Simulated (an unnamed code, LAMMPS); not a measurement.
# Liquid HfO2 at 3173 K (129 atoms): from LDA to hybrid functionals, part 4 of 4

Wanted: a ladder of functionals for liquid HfO2 at 3173 K (129 atoms) at one geometry.

unnamed code; Kohn-Sham DFT, PBE, PAW (set soft_2), plane waves.

The cell: 43 Hf and 86 O. The starting topology of bonds comes from the classical model. The Brillouin zone is sampled at Γ only, in a cell whose shortest periodic width is 12 Å. The levels lack spin–orbit coupling.

So far. Step 9 (Functional B3LYP): Forces differ from the reference by 178 meV/Å r.m.s., 13 % of their size; the pressure by -0.74 GPa and the gap by +1.3 eV. It took 2.7 min and 41 cycles; the reference's time can't be set against it, since the two runs asked for unlike analyses. Step 10 (Other settings): Forces differ from the reference by 8.7 meV/Å r.m.s., 0.62 % of their size. It took 15 s and 17 cycles; the reference's time can't be set against it, since the two runs asked for unlike analyses.

## (12) The reference in detail

The comparisons rest on this run, so its electronic structure is set out here.

Neighbours are counted within 3.12 Å (O-Hf).

Length of the force by element and coordination:

| element | coordination | atoms | mean length of the force (eV/Å) | spread | least | most |
| --- | --- | --- | --- | --- | --- | --- |
| Hf | all | 43 | 2.55 | 1.09 | 0.416 | 4.53 |
| Hf | 5 | 3 | 2.68 | 0.755 | 1.62 | 3.24 |
| Hf | 6 | 22 | 2.54 | 1.16 | 0.416 | 4.29 |
| Hf | 7 | 16 | 2.5 | 1.10 | 0.846 | 4.53 |
| Hf | 8 | 2 | 2.99 | 0.246 | 2.74 | 3.23 |
| O | all | 86 | 1.98 | 1.04 | 0.562 | 6.03 |
| O | 2 | 7 | 2.27 | 1.00 | 0.854 | 3.78 |
| O | 3 | 55 | 1.94 | 1.12 | 0.562 | 6.03 |
| O | 4 | 24 | 1.99 | 0.808 | 0.590 | 3.64 |

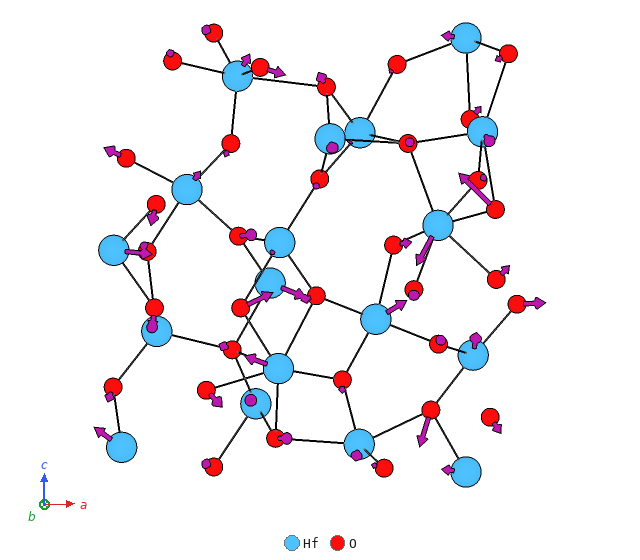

Forces as arrows; the longest in the cell is 6.03 eV/Å. Drawn is a slice 4 Å thick, seen along the normal of the ac plane. Bonds to atoms that aren't drawn are left out.

Löwdin charges by element and coordination (they lack the spilled electrons, 0.037 e an atom on average):

| element | coordination | atoms | mean charge (e) | spread | least | most |
| --- | --- | --- | --- | --- | --- | --- |
| Hf | all | 43 | 1.46 | 0.0653 | 1.28 | 1.57 |
| Hf | 5 | 3 | 1.47 | 0.0562 | 1.41 | 1.54 |
| Hf | 6 | 22 | 1.44 | 0.0769 | 1.28 | 1.57 |
| Hf | 7 | 16 | 1.48 | 0.0431 | 1.38 | 1.55 |
| Hf | 8 | 2 | 1.45 | 0.0234 | 1.43 | 1.47 |
| O | all | 86 | -0.674 | 0.04 | -0.797 | -0.591 |
| O | 2 | 7 | -0.677 | 0.0431 | -0.732 | -0.591 |
| O | 3 | 55 | -0.670 | 0.0408 | -0.739 | -0.599 |
| O | 4 | 24 | -0.684 | 0.0352 | -0.797 | -0.614 |

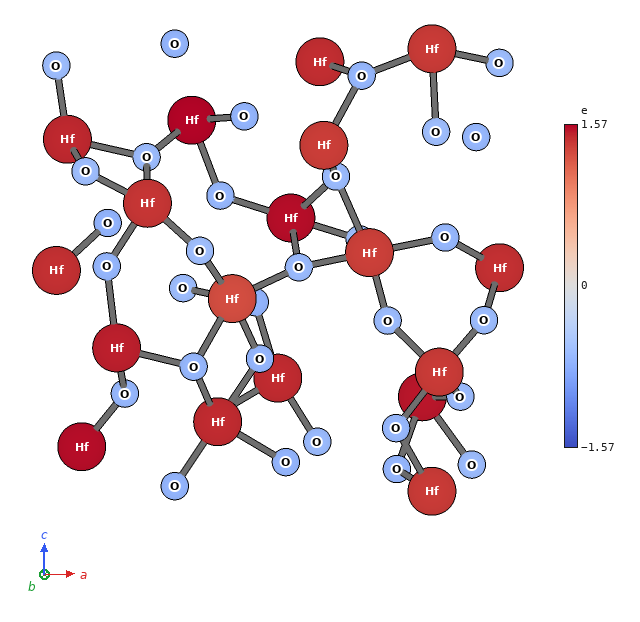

Atoms coloured by Löwdin charge. Drawn is a slice 4 Å thick, seen along the normal of the ac plane. Bonds to atoms that aren't drawn are left out.

Density of states as counts of states in windows of 1 eV (from the Fermi level), total and the larger projections:

| from (eV) | to (eV) | total | O p | Hf d |
| --- | --- | --- | --- | --- |
| -10 | -8 | 0.0 | 0.0 | 0.0 |
| -8 | -7 | 14.5 | 10.2 | 3.0 |
| -7 | -6 | 57.9 | 41.2 | 12.7 |
| -6 | -5 | 93.7 | 69.4 | 19.3 |
| -5 | -4 | 106.6 | 84.2 | 17.0 |
| -4 | -3 | 108.0 | 91.7 | 12.0 |
| -3 | -2 | 89.3 | 79.5 | 6.9 |
| -2 | -1 | 42.7 | 38.8 | 2.7 |
| -1 | 0 | 3.4 | 3.1 | 0.2 |
| 0 | 1 | 4.2 | 0.6 | 2.9 |
| 1 | 2 | 42.9 | 5.4 | 33.1 |
| 2 | 3 | 77.2 | 9.6 | 59.7 |
| 3 | 4 | 93.1 | 12.8 | 68.4 |
| 4 | 5 | 86.0 | 14.1 | 58.3 |

The curve was stored every 0.100 eV, coarse against its broadening of 0.08 eV, so these counts are rough.

Between -26 and -10 eV lie 774 more states.

The stored curve holds about 1290 of the 1634 electrons; the rest, give or take the few that broadening carries across the Fermi level, lie in deeper levels below its range.

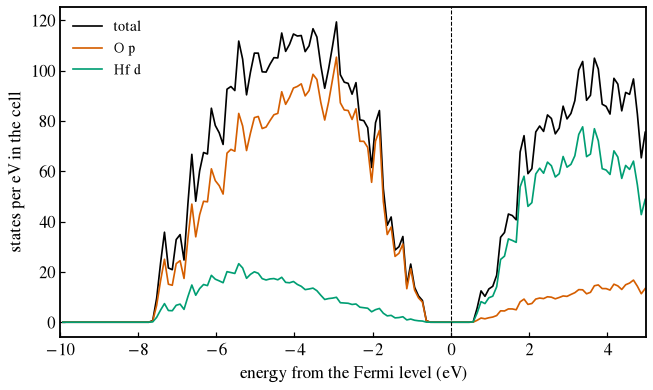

Total and projected density of states, with the broadening of the input.

The levels nearest the highest filled one (over half full), pooled over k-points and spins:

| level less the highest filled one (eV) | occupation |
| --- | --- |
| -0.496 | 1.98 |
| -0.460 | 1.98 |
| -0.409 | 1.98 |
| -0.231 | 1.95 |
| -0.206 | 1.95 |
| 0 | 1.89 |
| 1.54 | 0.119 |
| 1.72 | 0.063 |
| 1.87 | 0.037 |
| 2.01 | 0.022 |
| 2.05 | 0.019 |
| 2.10 | 0.016 |

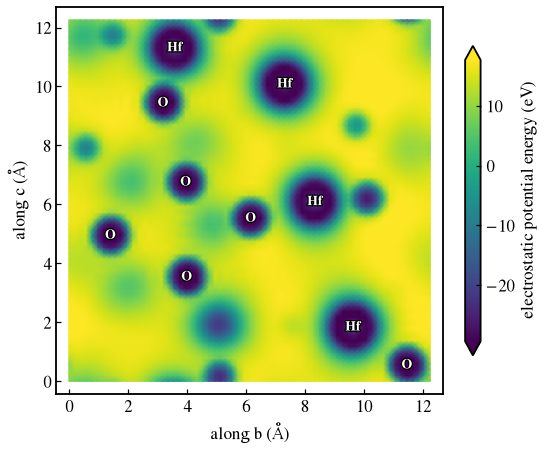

Electrostatic potential energy in the bc plane at fractional x = 0.312, with atoms of Hf and O within 0.2 Å of it. With pseudopotentials it is smooth inside the atoms' cores, unlike the true potential.

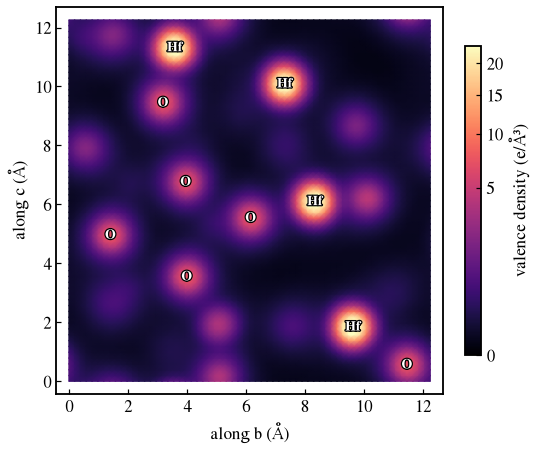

Valence density in the bc plane at fractional x = 0.312, with atoms of Hf and O within 0.2 Å of it. It is the smooth field of the valence electrons, not physical close to the nuclei. The colour scale is stretched toward low values.

Mean Löwdin charges: Hf +1.46, O -0.67 e. The largest share in the top eV of filled states is O p (92 % of the projected weight), and in the lowest eV of empty states Hf d (77 % of the projected weight).

## (13) Structure statistics

Bonds and neighbours are counted at the geometry of the runs.

Density 8.15 g/cm³, 14.29 Å³ an atom.

g(r), total and by pair (bins of 0.2 Å):

| r (Å) | total | O-O | O-Hf | Hf-Hf |
| --- | --- | --- | --- | --- |
| 1.70 | 0.03 | 0.00 | 0.06 | 0.00 |
| 1.90 | 0.72 | 0.00 | 1.61 | 0.00 |
| 2.10 | 2.04 | 0.00 | 4.58 | 0.00 |
| 2.30 | 1.50 | 0.18 | 3.21 | 0.00 |
| 2.50 | 0.82 | 1.05 | 0.78 | 0.00 |
| 2.70 | 0.88 | 1.59 | 0.38 | 0.00 |
| 2.90 | 1.14 | 2.20 | 0.30 | 0.19 |
| 3.10 | 0.99 | 1.83 | 0.23 | 0.66 |
| 3.30 | 0.91 | 1.15 | 0.45 | 1.80 |
| 3.50 | 0.95 | 1.22 | 0.39 | 2.13 |
| 3.70 | 0.80 | 0.64 | 0.73 | 1.73 |
| 3.90 | 0.97 | 0.78 | 0.90 | 2.02 |
| 4.10 | 1.18 | 0.95 | 1.27 | 1.65 |
| 4.30 | 1.03 | 0.90 | 1.22 | 0.81 |
| 4.50 | 0.98 | 0.73 | 1.29 | 0.74 |
| 4.70 | 0.96 | 0.58 | 1.41 | 0.61 |
| 4.90 | 1.08 | 0.90 | 1.32 | 0.83 |
| 5.10 | 1.04 | 1.00 | 1.19 | 0.64 |
| 5.30 | 1.02 | 1.26 | 0.87 | 0.73 |
| 5.50 | 1.08 | 1.21 | 1.02 | 0.87 |
| 5.70 | 0.98 | 1.17 | 0.79 | 0.97 |
| 5.90 | 0.94 | 1.06 | 0.80 | 1.00 |

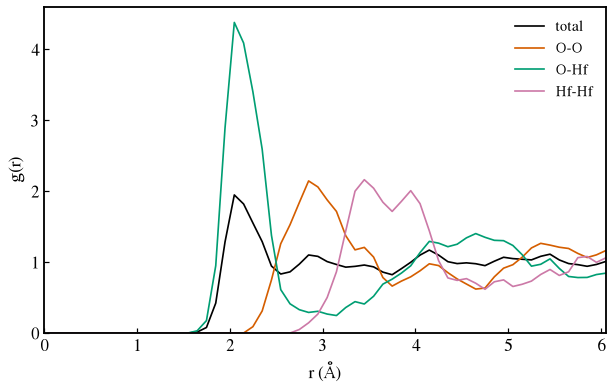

Pair distribution functions, lightly smoothed.

Bonds by pair of elements; cutoffs follow the first minimum of g(r), held within bounds set by covalent radii, and pairs that aren't listed don't count as bonded:

| pair A-B | cutoff (Å) | bonds | mean length (Å) | spread (Å) | shortest (Å) | B about A | A about B |
| --- | --- | --- | --- | --- | --- | --- | --- |
| O-Hf | 3.12 | 275 | 2.26 | 0.269 | 1.80 | 3.20 | 6.39 |

How many atoms have how many bonded neighbours:

| element | mean | 2 | 3 | 4 | 5 | 6 | 7 | 8 |
| --- | --- | --- | --- | --- | --- | --- | --- | --- |
| Hf | 6.39 | 0 | 0 | 0 | 3 | 22 | 16 | 2 |
| O | 3.20 | 7 | 55 | 24 | 0 | 0 | 0 | 0 |

For some of the pairs, g(r) has its first main peak near 2.8 Å (O-O) and 2.1 Å (O-Hf). By these cutoffs 51 % of Hf atoms have 6 and 64 % of O atoms have 3 bonded neighbours.

The surroundings of Hf24, whose charge lies farthest from its element's mean, nearest first, numbered as they follow in the input and with coordinates relative to it.

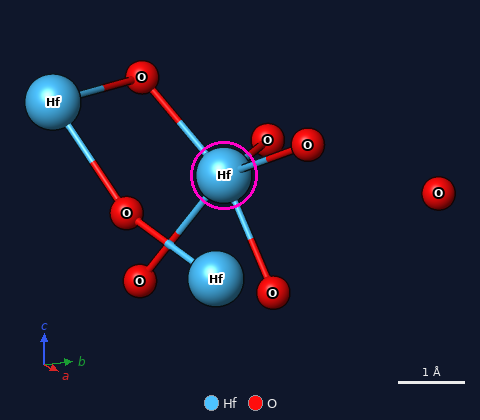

The atoms of the table, within 3.3 Å (arrows a, b, c point along x, y, z); some may hide others; the central atom is ringed.

| atom | x | y | z | distance (Å) | bonds | Löwdin charge (e) | Fx | Fy | Fz (eV/Å) |
| --- | --- | --- | --- | --- | --- | --- | --- | --- | --- |
| Hf24 | 0.00 | 0.00 | 0.00 | 0.00 | 6 | 1.28 | 3.34 | 0.76 | -1.42 |
| O117 | -1.27 | 1.25 | 0.19 | 1.80 | 3 | -0.63 | -2.95 | 3.15 | -0.27 |
| O94 | 0.80 | 0.48 | -1.71 | 1.95 | 4 | -0.71 | 2.24 | 1.26 | -2.58 |
| O60 | -0.96 | -0.95 | 1.41 | 1.96 | 3 | -0.61 | 1.52 | -4.28 | 0.55 |
| O55 | 1.88 | 0.60 | 0.80 | 2.14 | 4 | -0.66 | -1.85 | 1.48 | 0.36 |
| O126 | -1.13 | -0.91 | -1.80 | 2.32 | 4 | -0.69 | -1.17 | -0.93 | 0.54 |
| O119 | 1.16 | -2.09 | -0.18 | 2.39 | 4 | -0.65 | -1.32 | -0.69 | -0.31 |
| Hf17 | 0.07 | -2.85 | 1.39 | 3.17 | 6 | 1.49 | -0.32 | -0.31 | -0.38 |
| Hf28 | 2.89 | -1.33 | -0.92 | 3.31 | 8 | 1.43 | 2.69 | -0.59 | 1.69 |
| O51 | 0.85 | 3.19 | -0.38 | 3.32 | 3 | -0.73 | -1.00 | -0.84 | 0.88 |

The column of bonds counts only the pairs O-Hf within 3.12 Å; other neighbours, such as metal atoms beside each other in a compound, aren't counted, and periodic images can show an atom twice.

## (14) Outcome

| Item | Value |
| --- | --- |
| free energy per atom | -5619.9990 eV/atom |
| pressure | -9.357 GPa |
| r.m.s. force component | 1.403 eV/Å |
| gap (highest filled to lowest empty level) | 1.536 eV |
| wall time of the 8 DFT runs | 8.2 min |

In order of size, the gap is 1.48 eV (LDA), 1.50 eV (PBEsol), 1.54 eV (PBE), 1.76 eV (r2SCAN), 2.51 eV (HSE06), 2.82 eV (B3LYP) and 3.22 eV (PBE0). Among the changes of functional, dispersion, potentials or spin set against this reference that can be judged, functional PBE0 moves the forces most, by 205 meV/Å r.m.s. (15 %). Left aside here: crystal.symmetry.detect = false, hamiltonian.pseudopotentials.kind = "nc" and scf.algorithm = "density_mixing" (8.7 meV/Å). The gap changes by +0.97 eV with HSE06.

The highest filled and lowest empty levels lie 1.54 eV apart (at Γ alone), but 5 levels are partly filled, by over 2 %, under the smearing. By these cutoffs 51 % of Hf atoms have 6 and 64 % of O atoms have 3 bonded neighbours.

Caveats: The force components of 1.4 eV/Å r.m.s. hold both thermal displacement and the mismatch between the potential that made the cell and DFT. The stress is far from hydrostatic: its diagonal is -11.5, -8.0, -8.6 GPa, compression counted positive. The pressure of -9.4 GPa is that of one thermal frame, in which the classical model's bond lengths enter as well as the volume, without the kinetic term.

Calculation beside experiment:

| quantity | measured | this cell | difference | method of the measurement |
| --- | --- | --- | --- | --- |
| nearest Hf–O distance | 2.05 Å | 2.08 Å | +1.5 % | X-ray diffraction |
| nearest Hf–Hf distance | 3.67 Å | 3.47 Å | -5.4 % | X-ray diffraction |
| number of O about Hf | 7 | 6.39 | -8.6 % | X-ray diffraction, two-Gaussian fit to T_X(r) |

The cell differs from the measured distances by up to 5.4 % and neighbour counts by up to 8.6 %. Distances of this cell are positions of the first main peak of g(r), or bond means where the peak is narrow; means over all bonds within a cutoff lie farther out for broad shells. The network comes from the model that made the cell; DFT did not move the atoms, so distances and counts test that model. Our coordination numbers hang on a cutoff, and experiments count neighbours in their own ways.

Measured cost of this study's runs, whether or not they are used above (HfO2, 129 atoms), on shared hosts:

| program | run | level | k-mesh | cutoff | hardware | wall time |
| --- | --- | --- | --- | --- | --- | --- |
| unnamed code | SCF and DOS | PBE | 1×1×1 | 420 eV | 1 × NVIDIA H100 80GB HBM3 with 6 threads of AMD EPYC 7R13 (Zen 3) | 6.2 s |
| unnamed code | SCF and DOS | HSE06 | 1×1×1 | 420 eV | 1 × NVIDIA H100 80GB HBM3 with 6 threads of AMD EPYC 7R13 (Zen 3) | 2.4 min |
| unnamed code | SCF and DOS | r2SCAN | 1×1×1 | 500 eV | 1 × NVIDIA H100 80GB HBM3 with 6 threads of AMD EPYC 7R13 (Zen 3) | 7.1 s |
| unnamed code | SCF and DOS | LDA | 1×1×1 | 420 eV | 1 × NVIDIA H100 80GB HBM3 with 6 threads of AMD EPYC 7R13 (Zen 3) | 5.2 s |
| unnamed code | SCF and DOS | PBE0 | 1×1×1 | 420 eV | 1 × NVIDIA H100 80GB HBM3 with 6 threads of AMD EPYC 7R13 (Zen 3) | 2.5 min |
| unnamed code | SCF and DOS | PBEsol | 1×1×1 | 420 eV | 1 × NVIDIA H100 80GB HBM3 with 6 threads of AMD EPYC 7R13 (Zen 3) | 7 s |
| unnamed code | SCF and DOS | B3LYP | 1×1×1 | 420 eV | 1 × NVIDIA H100 80GB HBM3 with 6 threads of AMD EPYC 7R13 (Zen 3) | 2.7 min |
| unnamed code | SCF and DOS | PBE | 1×1×1 | 1240 eV | 1 × NVIDIA H100 80GB HBM3 with 6 threads of AMD EPYC 7R13 (Zen 3) | 15 s |

[Hosts, paths, dates, database ids (printed as entryN), source tags and the programs' standing remarks are cut or masked in the printed files.]
